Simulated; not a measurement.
# Electroresistance of NbB2/GaN/NbC, part 6 of 7

Wanted: the change of resistance of NbB2/GaN/NbC with the barrier's polarity. The lower electrode is NbB2 AlB2(0001), the upper one NbC rock salt(111); the barrier is GaN zinc blende(111) (whole bilayers). In the first transport cell, after relaxation, the nearest pair of electrode and barrier is Nb–N at 2.09 Å, along the normal, at the lower face and Nb–Ga at 3.07 Å, at a slant, at the upper one. All share a net of side 3.11 Å, which strains the lower electrode by +0.0 %, the upper one by -2.3 % and the barrier by -3.3 %, against typed lattice constants near PBE's. The first steps treat the bulk electrodes alone.

PBE DFT, plane waves, PAW files (the session's first sound run).

So far. Step 6 (Conductance on a fine mesh, polarity N face on the …): G = 1.9e12 S/m² (1/G = 0.518 Ω µm²). The largest error estimate is 64 %, from the leads' potential steps. In the worse lead the potential repeats within 35 meV, which the program flags as too much for a lead, so G carries that doubt. By hand, Landauer's formula with T at one energy: G = (e²/h) ΣT / A = 3.874e-5 S × 0.00365 / 8.376 Å² = 1.7e12 S/m², with T summed over both spins.

## (8) T(E) of the junction, polarity Ga face on the lower electrode, gap between the electrodes 13.19 Å

This step: PBE DFT, plane waves, PAW files; ballistic transmission by layer matching between semi-infinite leads.

System of this step: NbB2/GaN/NbC. The cell holds 45 atoms: 16 Nb, 14 B, 4 Ga, 4 N and 7 C. Cell: a = 3.110 Å, b = 3.110 Å, c = 68.531 Å, α = 90.0°, β = 90.0°, γ = 120.0°. Regions: left electrode, 22 atoms (8 Nb and 14 B); barrier, 8 atoms (4 Ga and 4 N); right electrode, 15 atoms (8 Nb and 7 C). Vacuum lies along c.

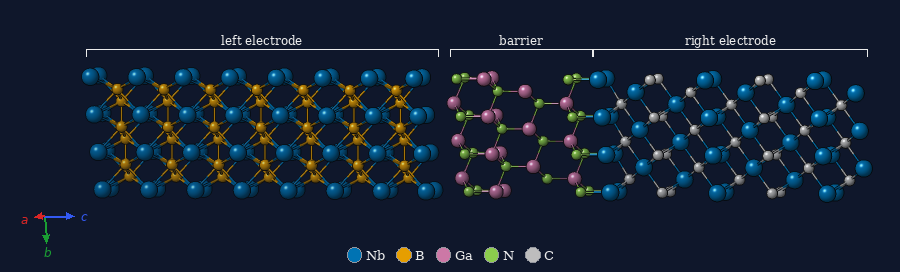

The cell of this step (niobium blue, boron orange, gallium pink, nitrogen green, carbon light grey). 1×3×1 cells are drawn. Some periodic images of atoms are drawn too.

A wide window again for the changed junction, to set beside the first polarity.

File input.yaml:

```yaml
crystal:
  lattice:
    - [3.11, 0.0, 0.0]
    - [-1.555, 2.6933390058, 0.0]
    - [0.0, 0.0, 68.5308553215]
  atoms:
    - { symbol: Nb, position: [0.0, 0.0, 0.1021437711] }
    - { symbol: B, position: [0.33333333, 0.66666667, 0.1264380379] }
    - { symbol: B, position: [0.66666667, 0.33333333, 0.1264380379] }
    - { symbol: Nb, position: [0.0, 0.0, 0.1507323048] }
    - { symbol: B, position: [0.33333333, 0.66666667, 0.1750265716] }
    - { symbol: B, position: [0.66666667, 0.33333333, 0.1750265716] }
    - { symbol: Nb, position: [0.0, 0.0, 0.1993208385] }
    - { symbol: B, position: [0.33333333, 0.66666667, 0.2236151053] }
    - { symbol: B, position: [0.66666667, 0.33333333, 0.2236151053] }
    - { symbol: Nb, position: [0.0, 0.0, 0.2479093721] }
    - { symbol: B, position: [0.33333333, 0.66666667, 0.272203639] }
    - { symbol: B, position: [0.66666667, 0.33333333, 0.272203639] }
    - { symbol: Nb, position: [0.0, 0.0, 0.2964979058] }
    - { symbol: B, position: [0.33333333, 0.66666667, 0.3207921727] }
    - { symbol: B, position: [0.66666667, 0.33333333, 0.3207921727] }
    - { symbol: Nb, position: [0.0, 0.0, 0.3450864395] }
    - { symbol: B, position: [0.33333333, 0.66666667, 0.3693807063] }
    - { symbol: B, position: [0.66666667, 0.33333333, 0.3693807063] }
    - { symbol: Nb, position: [0.0, 0.0, 0.3936749732] }
    - { symbol: B, position: [0.33333333, 0.66666667, 0.41796924] }
    - { symbol: B, position: [0.66666667, 0.33333333, 0.41796924] }
    - { symbol: Nb, position: [0.0, 0.0, 0.440384758] }
    - { symbol: Ga, position: [0.33333333, 0.66666667, 0.4739081282] }
    - { symbol: "N", position: [0.0, 0.0, 0.4850529484] }
    - { symbol: Ga, position: [0.0, 0.0, 0.5135748782] }
    - { symbol: "N", position: [0.66666667, 0.33333333, 0.5238738697] }
    - { symbol: Ga, position: [0.66666667, 0.33333333, 0.552473529] }
    - { symbol: "N", position: [0.33333333, 0.66666667, 0.5627490672] }
    - { symbol: Ga, position: [0.33333333, 0.66666667, 0.5914192015] }
    - { symbol: "N", position: [0.0, 0.0, 0.6018206834] }
    - { symbol: Nb, position: [0.0, 0.0, 0.63280153] }
    - { symbol: C, position: [0.33333333, 0.66666667, 0.648801907] }
    - { symbol: Nb, position: [0.66666667, 0.33333333, 0.6679599318] }
    - { symbol: C, position: [0.0, 0.0, 0.6871179565] }
    - { symbol: Nb, position: [0.33333333, 0.66666667, 0.7062759813] }
    - { symbol: C, position: [0.66666667, 0.33333333, 0.725434006] }
    - { symbol: Nb, position: [0.0, 0.0, 0.7445920308] }
    - { symbol: C, position: [0.33333333, 0.66666667, 0.7637500556] }
    - { symbol: Nb, position: [0.66666667, 0.33333333, 0.7829080803] }
    - { symbol: C, position: [0.0, 0.0, 0.8020661051] }
    - { symbol: Nb, position: [0.33333333, 0.66666667, 0.8212241298] }
    - { symbol: C, position: [0.66666667, 0.33333333, 0.8403821546] }
    - { symbol: Nb, position: [0.0, 0.0, 0.8595401794] }
    - { symbol: C, position: [0.33333333, 0.66666667, 0.8786982041] }
    - { symbol: Nb, position: [0.66666667, 0.33333333, 0.8978562289] }
kpoints:
  mp_grid: { grid: [12, 12, 1] }
scf:
  occupations: { method: fermi_dirac, width: 0.1 }
  max_iter: 150
hamiltonian:
  xc: pbe
output:
  transmission:
    kmesh: [12, 12]
    e_range: [-4, 2]
    de: 0.1
    leads: [[9, 12], [37, 39]]
  dos: { projected: true, e_range: [-6, 5], de: 0.05 }
  write_potential: true
  write_density: true
  volumetric_format: npy
```

On the command line:

```console
dft run input.yaml --threads 4 --pin off --max-ram 12288MiB --backend cpu --events-out ev --progress --plain --runs-dir out
```

Numbers of over 12 decimals in the logs are rounded to 6 here.

The program printed:

```text
[...]
Crystal: 45 atoms, lattice volume = 574.034 Å³
Basis set: ecut = 420 eV, 11149 PW (Γ)
Bands: 220, of which v1, the nominal top of the filled ones, is band 175 counted from 1 (174 counted from 0)
Symmetry: 6 space group operations
[...]
k-points: 19 of 144 (time reversal used)
[...]
SCF iter   1: F=—  HF=-93468.304665 eV  |F-HF|=—  |Δ(HF+E_count)|=         —  Δρ=1.04e-2  dr2=1.97e2  ethr=1.77e-3  ⟨swp⟩=7.6  Hψ=18991  notcnv=0  defer=23
[...]
SCF iter  10: F=-93467.820083 eV  HF=-93467.820083 eV  |F-HF|=4.38e-8  |Δ(HF+E_count)|=   7.52e-9  Δρ=1.62e-6  dr2=5.34e-8  ethr=2.86e-11  ⟨swp⟩=14.9  Hψ=15821  notcnv=0
SCF 1 converged in 10 iterations: F = -93467.820083 eV  dr2 = 5.34e-8
[...]
transmission: 121 of 1178 steps passed
transmission: 237 of 1178 steps passed
[...]
transmission: 1178 of 1178 steps passed
[...]
SCF converged after 10 iterations
Free energy (F): -93467.820083 eV
[...]
Internal energy: -93467.300091 eV  (E = F + TS)
E sigma→0 (E₀):  -93467.560087 eV
Entropy (-TS):   -0.519992 eV (-11.555 meV/atom)
Fermi energy:    13.480220 eV
[...]
--- Band table (eV; the first three rows and the last of 19) ---
  k-point 0: bands = [... 171 lower, 12.4957, 12.7888, 12.8366, 12.8366, 12.9745, 12.9745, 13.0209, 13.0209, ... 41 higher]
  k-point 1: bands = [... 171 lower, 12.6328, 12.6972, 12.7673, 12.9138, 12.9374, 12.9706, 13.1280, 13.1392, ... 41 higher]
  k-point 2: bands = [... 171 lower, 12.8743, 12.9306, 12.9906, 13.0491, 13.1868, 13.2290, 13.3445, 13.3555, ... 41 higher]
  k-point 18: bands = [... 171 lower, 13.7082, 13.7205, 14.2299, 14.2684, 14.3855, 14.4413, 14.4926, 14.5752, ... 41 higher]
--- Transmission ---
  basis      : 73 plane waves across, 62 finite elements along
  points     : 19, standing for a mesh of 12 x 12
[...]
crystal 0  : B2Nb1, at the sites [9, 12], period 3.3298 Å, over 23.31 Å; its Hamiltonian steps by up to 22.3 meV
[...]
channels       : 1.409722e0 a spin
[...]
slowest decay  : 0.0340 /Å at (0.3333, 0.3333)
  crystal 1  : C1Nb1, at the sites [37, 39], period 2.6258 Å, over 18.38 Å; its Hamiltonian steps by up to 33.0 meV: too much for a lead, lay more layers or, if its atoms are ordered, name the step of that order
[...]
channels       : 1.250000e0 a spin
[...]
slowest decay  : 0.3572 /Å at (0.3333, 0.3333)
  junction   : crystal 0 to crystal 1, 20.58 to 51.15 Å
    transmission   : 1.432036e-3 a spin
[...]
```

Run time: 1.7 min. Hardware: 4 threads of Intel Xeon 6975P-C (Granite Rapids), shared host; peak memory 4.4 GiB.

This step gave:

* free energy: -93467.8201 eV
* Fermi energy: 13.48 eV
* transmission at the Fermi level (a spin, zone mean): 0.001432
* channels of the lower lead: 1.410
* channels of the upper lead: 1.25
* potential step in the lower lead: 22.3 meV
* potential step in the upper lead: 33 meV

One spin. Transmission, zone mean against energy, zero at the Fermi level:

```
energy (eV)  transmission, zone mean
      -4.00                   0.0641
      -3.70                    0.189
      -3.60                    0.111
      -3.40                   0.0934
      -3.30                   0.0460
      -3.10                   0.0289
      -2.90                  0.00477
      -2.60                   5.4e-4
      -2.20                   3.9e-4
      -1.90                   6.8e-4
      -1.50                   1.2e-5
      -1.20                   5.1e-4
      -0.80                  0.00691
      -0.50                  0.00195
      -0.10                  0.00256
       0.00                  0.00143
       0.20                   8.8e-4
       0.60                  0.00670
       0.90                  0.00100
       1.30                   4.5e-4
       1.60                  0.00105
       2.00                   8.5e-4
```

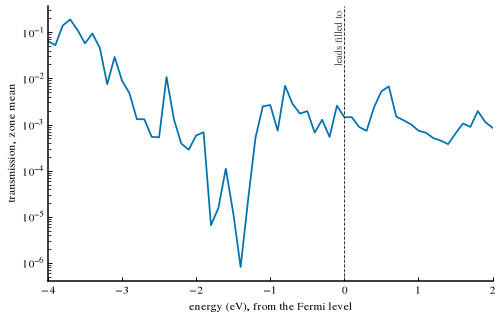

Transmission, zone mean, plotted against energy.

One spin. Open channels, zone mean against energy, zero at the Fermi level:

```
energy (eV)  lower lead  upper lead
     -4.000       0.938        1.81
     -3.500       0.868        1.29
     -3.000       0.688           1
     -2.500       0.646       0.583
     -2.000       0.229         0.5
     -1.500       0.312       0.451
     -1.000       0.785       0.812
     -0.500        1.08        1.01
      0.000        1.41        1.25
      0.500        1.88        1.35
      1.000        1.95        1.81
      1.500        1.95        1.51
      2.000        1.76        2.18
```

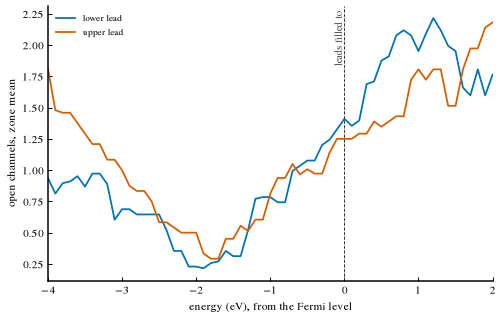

Open channels, zone mean against energy.

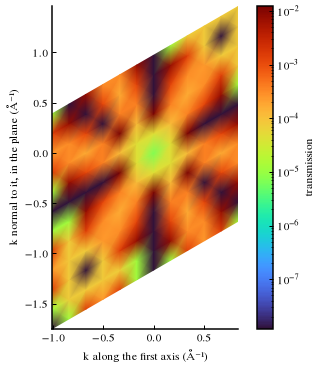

Transmission over k1 and k2. At 0.0000 eV from the Fermi level; zeros and values more than six decades under the largest are shown at that floor.

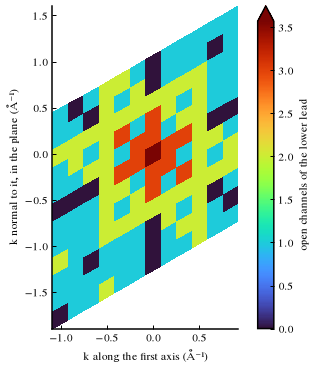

Open channels of the lower lead over k1 and k2. At 0.0000 eV from the Fermi level.

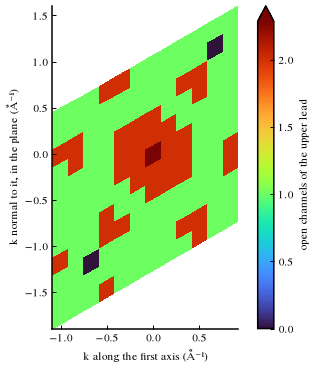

Open channels of the upper lead over k1 and k2. At 0.0000 eV from the Fermi level.

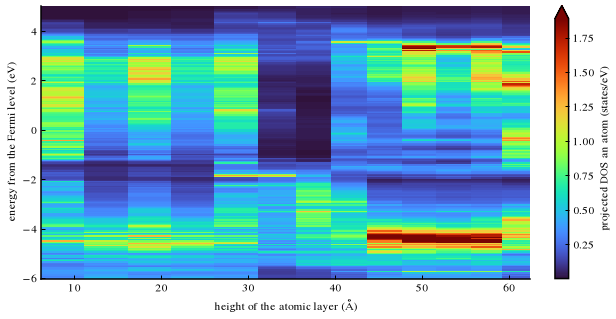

Projected DOS an atom over height of the atomic layer and energy from the Fermi level. Layers: Nb B2 Nb B2 Nb B2 Nb B2 Nb B2 Nb B2 Nb B2 Nb Ga N Ga N Ga N Ga N Nb C Nb C Nb C Nb C Nb C Nb C Nb C Nb; projections on atoms miss part of the total, and the computed bands can run out at the top of the range; a column is the mean of 3 neighbouring layers, the last of those left over.

At the Fermi level the transmission is 0.0014, as a zone mean for one spin on this coarse mesh. At the Fermi level the layers of this cell's barrier hold from 0.012 to 0.12 states an eV and atom. In the worse lead the potential repeats within 33 meV, which the program flags as too much for a lead, so G carries that doubt.

## (9) Conductance, polarity Ga face on the lower electrode, gap between the electrodes 13.19 Å

The conductance of the changed junction, on the mesh and energies of the first conductance run.

input.yaml, as its differences from that of step 8:

```diff
@@ -60,9 +60,5 @@
   transmission:
-    kmesh: [12, 12]
-    e_range: [-4, 2]
-    de: 0.1
+    kmesh: [30, 30]
+    e_range: [-0.26, 0.27]
+    de: 0.0375
     leads: [[9, 12], [37, 39]]
-  dos: { projected: true, e_range: [-6, 5], de: 0.05 }
-  write_potential: true
-  write_density: true
-  volumetric_format: npy
```

The program printed:

```text
[...]
Crystal: 45 atoms, lattice volume = 574.034 Å³
Basis set: ecut = 420 eV, 11149 PW (Γ)
Bands: 220, of which v1, the nominal top of the filled ones, is band 175 counted from 1 (174 counted from 0)
Symmetry: 6 space group operations
[...]
k-points: 19 of 144 (time reversal used)
[...]
SCF iter   1: F=—  HF=-93468.304665 eV  |F-HF|=—  |Δ(HF+E_count)|=         —  Δρ=1.04e-2  dr2=1.97e2  ethr=1.77e-3  ⟨swp⟩=7.6  Hψ=18991  notcnv=0  defer=23
[...]
SCF iter  10: F=-93467.820083 eV  HF=-93467.820083 eV  |F-HF|=4.38e-8  |Δ(HF+E_count)|=   7.52e-9  Δρ=1.62e-6  dr2=5.34e-8  ethr=2.86e-11  ⟨swp⟩=14.9  Hψ=15821  notcnv=0
SCF 1 converged in 10 iterations: F = -93467.820083 eV  dr2 = 5.34e-8
[...]
transmission: 513 of 5096 steps passed
transmission: 1021 of 5096 steps passed
[...]
transmission: 5096 of 5096 steps passed
SCF converged after 10 iterations
Free energy (F): -93467.820083 eV
[...]
Internal energy: -93467.300091 eV  (E = F + TS)
E sigma→0 (E₀):  -93467.560087 eV
Entropy (-TS):   -0.519992 eV (-11.555 meV/atom)
Fermi energy:    13.480220 eV
[...]
--- Band table (eV; the first three rows and the last of 19) ---
  k-point 0: bands = [... 171 lower, 12.4957, 12.7888, 12.8366, 12.8366, 12.9745, 12.9745, 13.0209, 13.0209, ... 41 higher]
  k-point 1: bands = [... 171 lower, 12.6328, 12.6972, 12.7673, 12.9138, 12.9374, 12.9706, 13.1280, 13.1392, ... 41 higher]
  k-point 2: bands = [... 171 lower, 12.8743, 12.9306, 12.9906, 13.0491, 13.1868, 13.2290, 13.3445, 13.3555, ... 41 higher]
  k-point 18: bands = [... 171 lower, 13.7082, 13.7205, 14.2299, 14.2684, 14.3855, 14.4413, 14.4926, 14.5752, ... 41 higher]
--- Transmission ---
  basis      : 73 plane waves across, 56 finite elements along
  points     : 91, standing for a mesh of 30 x 30
[...]
filled         : 4.6 meV under the level at which it is neutral
    channels       : 1.345556e0 a spin
[...]
slowest decay  : 0.0308 /Å at (0.3333, 0.3333)
[...]
filled         : 16.8 meV over the level at which it is neutral
    channels       : 1.206667e0 a spin
[...]
slowest decay  : 0.2233 /Å at (0.3333, 0.3000)
  junction   : crystal 0 to crystal 1, 20.58 to 51.15 Å
    transmission   : 1.380273e-3 a spin
[...]
resistance     : 5.5457e-1 Ω µm² beyond half of each lead's own
```

It took 2.5 min on 4 threads; peak memory 3.7 GiB.

Numbers from this step:

```
transmission at the Fermi level (a spin, zone mean) : 0.001380
channels of the lower lead                          : 1.346
channels of the upper lead                          : 1.207
junction conductance                                : 1.80e12 S/m²
error estimates by source, in the log's order       : 4, 0.2, 33.9, 94.6, 1.5 %
resistance-area product beyond the leads            : 0.5546 Ω um²
```

One spin. The transmission, zone mean by energy, zero at the Fermi level:

```
energy (eV)  transmission, zone mean
     -0.260                  0.00289
     -0.223                   9.4e-4
     -0.185                   5.8e-4
     -0.147                   9.2e-4
     -0.110                  0.00323
     -0.072                  0.00134
     -0.035                  0.00153
      0.003                  0.00138
      0.040                  0.00190
      0.077                  0.00136
      0.115                  0.00217
      0.152                  0.00270
      0.190                  0.00159
      0.228                  0.00172
      0.265                  0.00134
```

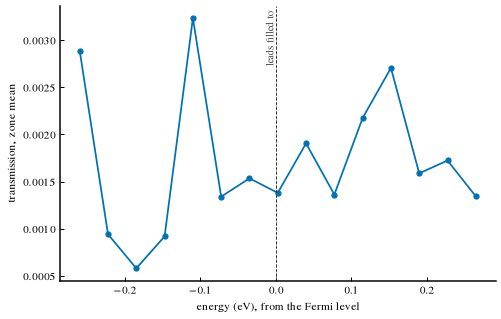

Transmission, zone mean, plotted against energy.

One spin. The open channels, zone mean by energy, zero at the Fermi level:

```
energy (eV)  lower lead  upper lead
     -0.260        1.14        1.10
     -0.223        1.19        1.11
     -0.185        1.20        1.13
     -0.147        1.31        1.14
     -0.110        1.31        1.14
     -0.072        1.31        1.14
     -0.035        1.33         1.2
      0.003        1.35        1.21
      0.040        1.35        1.21
      0.077        1.36        1.23
      0.115        1.42        1.25
      0.152        1.47        1.26
      0.190        1.46        1.27
      0.228        1.50        1.27
      0.265        1.60        1.28
```

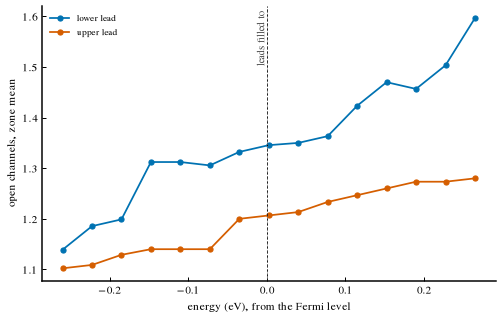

Open channels, zone mean against energy.

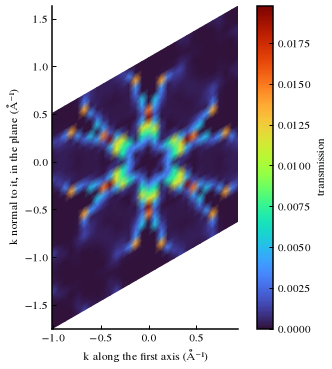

Transmission over k1 and k2. At 0.0025 eV from the Fermi level.

G = 1.8e12 S/m² (1/G = 0.555 Ω µm²), 0.93 times the step before of this kind, a change inside the error estimates. The largest error estimate is 95 %, from the leads' potential steps. In the worse lead the potential repeats within 33 meV, which the program flags as too much for a lead, so G carries that doubt.

[end of part 6 of 7]

[Logs are printed without paths, hosts, clocks, repeated set-up lines and the standing remarks that a program may print on its own settings, such as how far it seeks lower states.]

[Hosts, paths, dates, database ids (printed as entryN), source tags and the programs' standing remarks are cut or masked in the printed files.]
